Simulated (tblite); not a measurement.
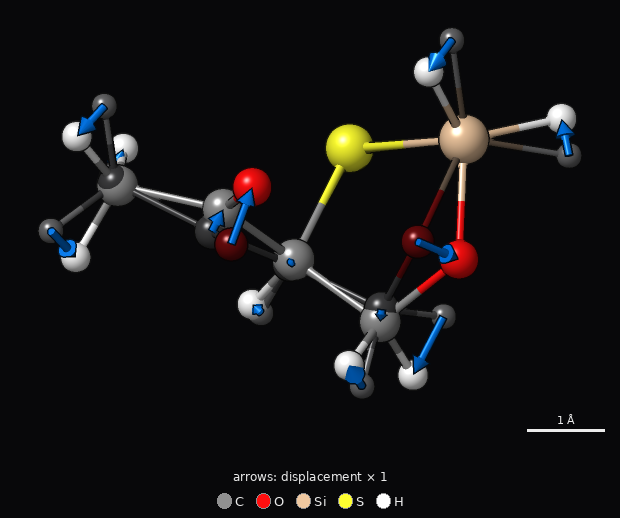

A relaxation of C4H8O2SSi. The starting structure is drawn faded, the final one solid; blue arrows show the displacements, at their true length. The two geometries are superimposed by the best rigid fit.

Style: ball-and-stick. Shown face on.

The calculation used tblite, GFN2-xTB geometry optimisation, gas phase. 

**What happened in the run?**

The atom that moves furthest after the best rigid fit is an H atom (0.86 Å). Largest moves by element: H 0.86 Å, O 0.80 Å, C 0.33 Å, S 0.05 Å, Si 0.03 Å. Some distances before and after: O–Si 1.735 → 1.619 Å, C–C 1.468 → 1.502 Å, C–H 1.120 → 1.086 Å, C–C 1.484 → 1.515 Å. Bond angles that change, for instance: C–O–Si 104.7° → 120.1°, C–C–S 111.6° → 101.8°, C–C–S 99.4° → 109.0°. Among other motions, torsion angles change about C–O by about 60°, C–C by about 50°, O–Si by about 45°. Over 140 geometry steps the energy falls by 20.6 kcal/mol. Cost: 1.1 s on 1 thread of Arm Neoverse V1, on a shared host.
